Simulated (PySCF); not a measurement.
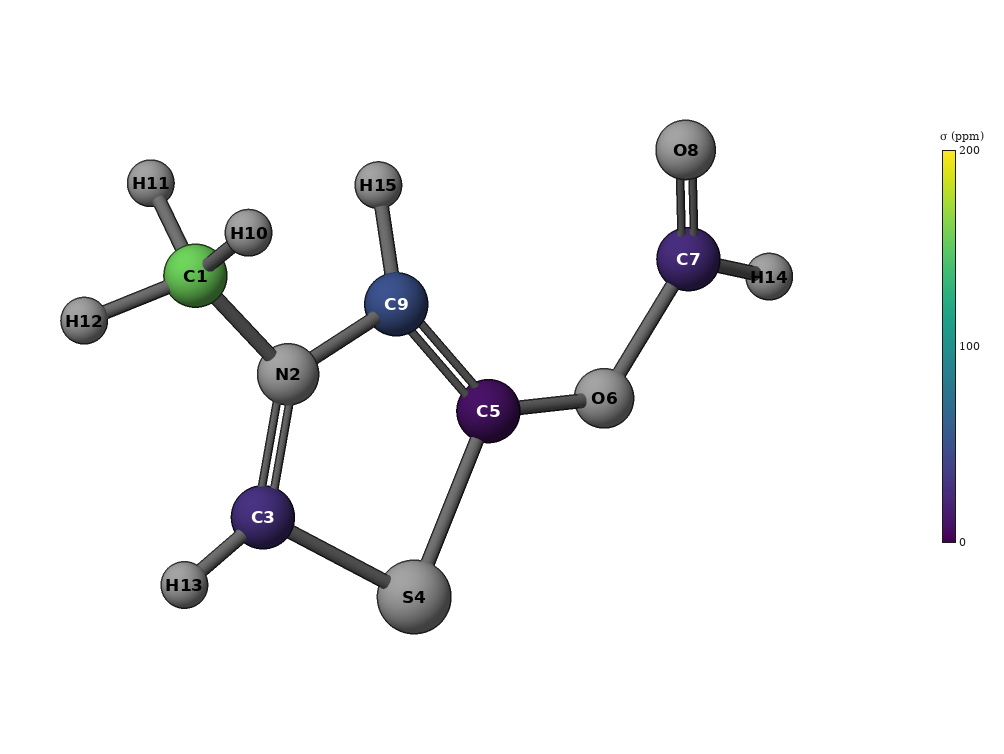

Atoms are coloured by their isotropic NMR shieldings (C only, the others grey). The species has charge +1 and is a spin singlet. Geometry: a frame of a GFN2-xTB molecular-dynamics simulation, not a minimum. Properties computed with GIAO PBE0/pcSseg-1 NMR shielding, non-relativistic, gas phase (PySCF 2.14.0).

Give the isotropic NMR shieldings of the C atoms atom by atom.

```json
{"atom": "C1", "σ (ppm)": "155.2"}
{"atom": "C3", "σ (ppm)": "28.7"}
{"atom": "C5", "σ (ppm)": "10.1"}
{"atom": "C7", "σ (ppm)": "25.1"}
{"atom": "C9", "σ (ppm)": "49.4"}
```

Timing: the PBE0/pcSseg-1 NMR shielding run behind this (15 atoms in its input) took 21 s of wall time on one thread (processor not recorded).
